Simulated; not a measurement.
**Run report: Zr2Sn, single-point calculation**

The run: single-point calculation of Zr2Sn (Fd-3m, 6 atoms in the cell). Method and program: DFT PBE, scalar-relativistic, plane waves, PAW, no spin polarisation.

The structure was made by swapping elements on the sites of another compound; it need not be a known phase. It belongs to a series of runs on one base structure; here: cubic Laves (C15) type (Fd-3m, No. 227). Figures and captions count atoms from 1; the log counts them from 0 in places.

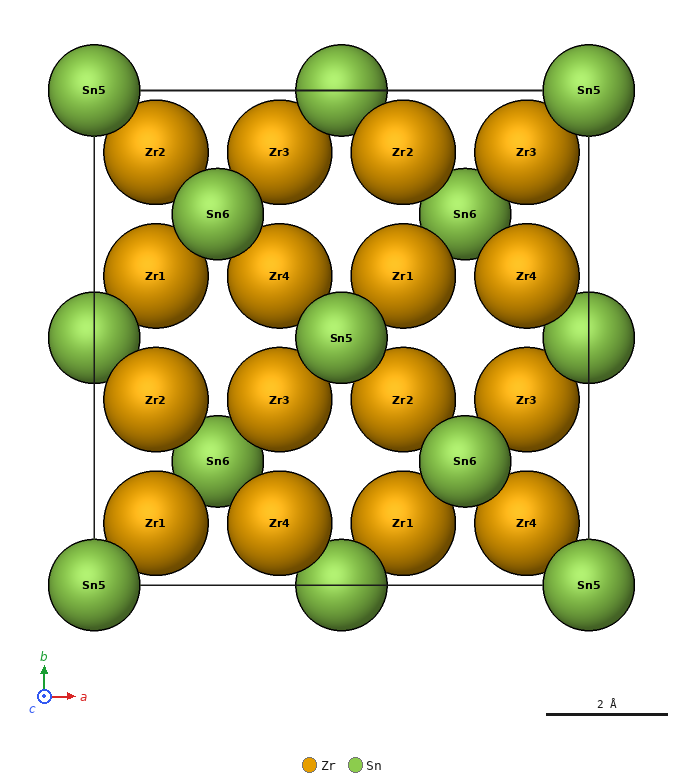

**Figure 1.** The structure as given in the input (spheres-only view of the cell 4 times as large as that of the calculation, set on its symmetry axes, along the c axis; atoms are numbered from 1 in the order of the input).

Results in brief:

- outcome: converged
- space group (tolerance 0.01 Å): Fd-3m (227)
- electrons treated: 76
- free energy: −28783.6786 eV
- Fermi energy: 13.936 eV
- gap on the k-point mesh: none (metallic)
- pressure: 1.29 GPa
- largest force (length of the vector): under 0.001 eV/Å
- hardware: 1 thread of Arm Neoverse V2, 112 GiB of memory available, shared host
- wall time: 3.2 s
- peak memory: 0.39 GiB

Input file:
```yaml
crystal:
  lattice:
    - [0.0, 4.0890354882, 4.0890354882]
    - [4.0890354882, 0.0, 4.0890354882]
    - [4.0890354882, 4.0890354882, 0.0]
  atoms:
    - { symbol: Zr, position: [0.625, 0.625, 0.625] }
    - { symbol: Zr, position: [0.125, 0.625, 0.625] }
    - { symbol: Zr, position: [0.625, 0.625, 0.125] }
    - { symbol: Zr, position: [0.625, 0.125, 0.625] }
    - { symbol: Sn, position: [0.0, 0.0, 0.0] }
    - { symbol: Sn, position: [0.25, 0.25, 0.25] }
basis:
  ecutwfc: 420
kpoints:
  mp_grid: { grid: [4, 4, 4] }
hamiltonian:
  xc: pbe
scf:
  occupations: { method: gaussian, width: 0.1 }
  lower_state_search: "off"
output:
  forces: true
  stress: true
  eigenvalues: true
```

Launch command:
```bash
dft run input.yaml --threads 1 --pin off --max-ram 2560MiB --backend cpu --events-out ev --progress --plain --runs-dir out
```

Log:
```
Engine: dft, aarch64-unknown-linux-gnu
Pseudopotentials: kind: paw
Pseudopotential: Zr, paw, valence charge 12, recommended cutoff 420 eV (normal), Zr.paw
Pseudopotential: Sn, paw, valence charge 14, recommended cutoff 420 eV (normal), Sn.paw
Functional definition: PBE
  parameter kappa = 0.804
  parameter beta = 0.06672455060314922
  exchange = pbe_x(kappa = kappa, mu = beta*pi^2/3)
  correlation = pbe_c(beta = beta)
Crystal: 6 atoms, lattice volume = 136.739 Å³
Basis set: ecut = 420 eV, 2685 PW (Γ), exchange–correlation on 80×80×80 points (8 copies of the dense FFT grid, shifted against one another)
Bands: 46, of which v1, the nominal top of the filled ones, is band 38 counted from 1 (37 counted from 0)
Symmetry: 48 space group operations
Space group: Fd-3m (ITA 227), of the structure as read, at distance tolerance 5.2e-5 Å
k-points: 8 of 64
Non-local potential: Zr, projectors of the file, l = 0: 3, l = 1: 2, l = 2: 2, l = 3: 2
Non-local potential: Sn, projectors of the file, l = 0: 2, l = 1: 2, l = 2: 2, l = 3: 2
PAW form: soft (Blöchl's): semilocal exchange-correlation on the pseudo side does not see the compensation charge
PAW one-centre angular grid: Zr, 590 points (default); XC on 64 Gauss nodes
PAW one-centre angular grid: Sn, 590 points (default); XC on 64 Gauss nodes
Initial density: superposition of atomic densities (neutral atoms: chi_scale 0, normalization atom), corrected by the library's trained network
Initial wavefunctions: pseudopotential atomic-orbital guess
Functional: x = pbe(κ = 0.804, μ = 0.2195149727645171), c = pbe(β = 0.06672455060314922)
SCF iter   1: F=—  HF=-28783.690218 eV  |F-HF|=—  |Δ(HF+E_count)|=         —  Δρ=4.97e-3  dr2=4.52e-2  ethr=1.77e-3  ⟨swp⟩=5.9  Hψ=1446  notcnv=0
preconditioner: auto → Resta (q_TF=auto, 2.474 Å⁻¹)  ε∞=3.8  [insulator: Δε(μ)=0.109 eV  Ē_g=12.575 eV  σ=0.100 eV  W_gap=0.55  n_scr=26 (ndim 8)  ℏωp=21.1 eV  f_vac=0.000  D(μ)=4.78/eV (n_scr^D=26)  ε∞_Penn≈3.8]
SCF iter   2: F=—  HF=-28783.681813 eV  |F-HF|=—  |Δ(HF+E_count)|=   8.41e-3  Δρ=2.65e-3  dr2=1.22e-2  ethr=5.95e-5  ⟨swp⟩=2.0  Hψ=456  notcnv=0
SCF iter   3: F=—  HF=-28783.678616 eV  |F-HF|=—  |Δ(HF+E_count)|=   3.20e-3  Δρ=2.73e-4  dr2=5.70e-5  ethr=1.61e-5  ⟨swp⟩=2.1  Hψ=556  notcnv=0
automatic band count: iteration 3 solves 45 bands in place of 46: the levels show a gap, and the empty bands left out lie too high to hold charge; the band table lists the bands solved (type scf.n_extra_bands for more)
SCF iter   4: F=—  HF=-28783.678628 eV  |F-HF|=—  |Δ(HF+E_count)|=   1.15e-5  Δρ=5.48e-5  dr2=5.48e-6  ethr=7.50e-8  ⟨swp⟩=2.1  Hψ=665  notcnv=0
SCF iter   5: F=—  HF=-28783.678628 eV  |F-HF|=—  |Δ(HF+E_count)|=   9.43e-8  Δρ=1.51e-5  dr2=4.50e-7  ethr=7.21e-9  ⟨swp⟩=3.0  Hψ=676  notcnv=0
SCF iter   6: F=-28783.678628 eV  HF=-28783.678628 eV  |F-HF|=2.87e-9  |Δ(HF+E_count)|=   5.20e-8  Δρ=3.26e-6  dr2=1.19e-8  ethr=1.32e-10  ⟨swp⟩=10.2  Hψ=1482  notcnv=0
SCF 1 converged in 6 iterations: F = -28783.678628 eV  dr2 = 1.19e-8
  greatest PAW one-centre occupation: 0.996 electrons in one spin orbital (limit 2), on the Zr atom at site 1 (counted from 0), in its partial waves of l = 0
```

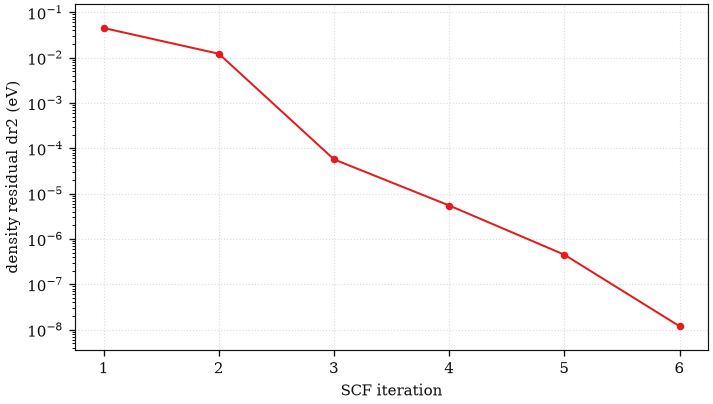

**Figure 2.** Convergence of the self-consistent field: density residual dr2 against the SCF iteration. The residual falls at every step.

```
SCF converged after 6 iterations
Free energy (F): -28783.678628 eV
Harris-Foulkes:  -28783.678628 eV  (|F-HF|=2.87e-9)
Internal energy: -28783.656844 eV  (E = F + TS)
E sigma→0 (E₀):  -28783.667736 eV
Entropy (-TS):   -0.021784 eV (-3.631 meV/atom)
Fermi energy:    13.935909 eV
--- Per-component energies (eV) ---
  E_band       = -452.733711
  E_kinetic    = 1717.068710
  E_local      = -3991.658303  (includes V_loc(G=0)·N_el)
  E_nonlocal   = 263.795238
  E_hartree    = 1779.502693
  E_xc         = -1413.285488
  E_vxc        = -958.756065  (∫ρ·V_xc dr)
  E_paw        = -20095.539598  (= ΣΔE_a)
  E_vpaw       = -1042.191046  (= ΣTr[D̂ρ^β])
  E_aug_tail   = 0.000100  (compensation charges beyond the density's cutoff)
  E_ewald      = -7043.540195
  E_smearing   = -0.021784  (= −TS)
  E_closure    = -0.000000  (closes the sum)
  Σ components = -28783.678628   (vs F -28783.678628, Δ=0.00e0)
--- Forces (eV/Å), atoms counted from 1 ---
  atom   1  Zr     0.00000000    -0.00000000    -0.00000000
  atom   2  Zr     0.00000000    -0.00000000     0.00000000
  atom   3  Zr     0.00000000    -0.00000000    -0.00000000
  atom   4  Zr     0.00000000    -0.00000000     0.00000000
  atom   5  Sn     0.00000000    -0.00000000    -0.00000000
  atom   6  Sn    -0.00000000     0.00000000    -0.00000000
  max |Σ_I F_I| component: 2.78e-17 eV/Å
--- Stress (GPa, compression-positive) ---
        1.294251       0.000000       0.000000
        0.000000       1.294251      -0.000000
        0.000000      -0.000000       1.294251
  P = ⅓ Tr σ = 1.2943 GPa (12.943 kbar)
--- Band table (eV; the first three rows and the last of 8) ---
  k-point 0: bands = ["-34.6942", "-34.3890", "-34.3890", "-34.3890", "-13.8813", "-13.1237", "-13.1237", "-13.1237", "-12.8828", "-12.8828", "-12.1915", "-12.1915", "-12.1915", "-11.8736", "-11.8736", "-11.8736", "-7.1575", "-7.1575", "-7.1575", "-7.1508", "-7.1508", "-7.1185", "-7.1185", "-7.1029", "-7.1029", "-7.1029", "4.7861", "9.0259", "9.8599", "10.4073", "10.4073", "10.4073", "11.8518", "11.8518", "11.8518", "13.1880", "13.1880", "13.6614", "13.6614", "13.6614", "16.5331", "17.3944", "17.3944", "17.3944", "17.4286"]
  k-point 1: bands = ["-34.6632", "-34.4221", "-34.3891", "-34.3891", "-13.7261", "-13.0628", "-13.0574", "-13.0574", "-12.8301", "-12.8301", "-12.2989", "-12.2989", "-12.1913", "-12.1387", "-11.9013", "-11.9013", "-7.1604", "-7.1604", "-7.1537", "-7.1476", "-7.1476", "-7.1220", "-7.1220", "-7.1084", "-7.1013", "-7.1013", "5.2009", "7.8846", "10.2248", "10.7453", "10.7453", "11.2821", "12.0293", "12.0293", "12.1723", "13.0682", "13.0682", "13.4277", "14.0066", "14.0066", "15.7199", "15.7199", "16.3136", "17.2433", "17.2695"]
  k-point 2: bands = ["-34.6197", "-34.4676", "-34.3893", "-34.3893", "-13.5610", "-13.0102", "-13.0102", "-12.7835", "-12.6318", "-12.6264", "-12.6264", "-12.5474", "-12.5474", "-12.1911", "-11.9198", "-11.9198", "-7.1598", "-7.1598", "-7.1536", "-7.1483", "-7.1483", "-7.1247", "-7.1247", "-7.1101", "-7.1003", "-7.1003", "5.9233", "6.9494", "9.9294", "11.2528", "11.2528", "11.4834", "12.1196", "12.1196", "12.8850", "12.8850", "13.7646", "14.3845", "14.5927", "14.5927", "14.7747", "14.7747", "15.1106", "16.1745", "16.7074"]
  k-point 7: bands = ["-34.5442", "-34.5442", "-34.3895", "-34.3895", "-13.1795", "-13.1795", "-12.9034", "-12.9034", "-12.6335", "-12.6335", "-12.6194", "-12.6194", "-12.3383", "-12.3383", "-12.0403", "-12.0403", "-7.1676", "-7.1676", "-7.1389", "-7.1389", "-7.1374", "-7.1374", "-7.1282", "-7.1282", "-7.0945", "-7.0945", "6.5681", "6.5681", "10.1206", "10.1206", "12.0638", "12.0638", "12.5261", "12.5261", "13.1602", "13.1602", "13.1937", "13.1937", "14.2945", "14.2945", "15.1636", "15.1636", "15.7570", "15.7570", "16.0634"]
```

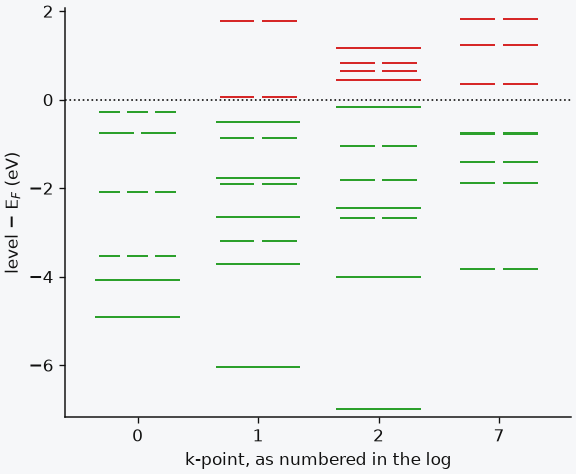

**Figure 3.** Kohn–Sham levels near the Fermi level (dotted) at the few k-points that the log prints; levels within 0.02 eV of each other stand side by side. The system is metallic on the full mesh.
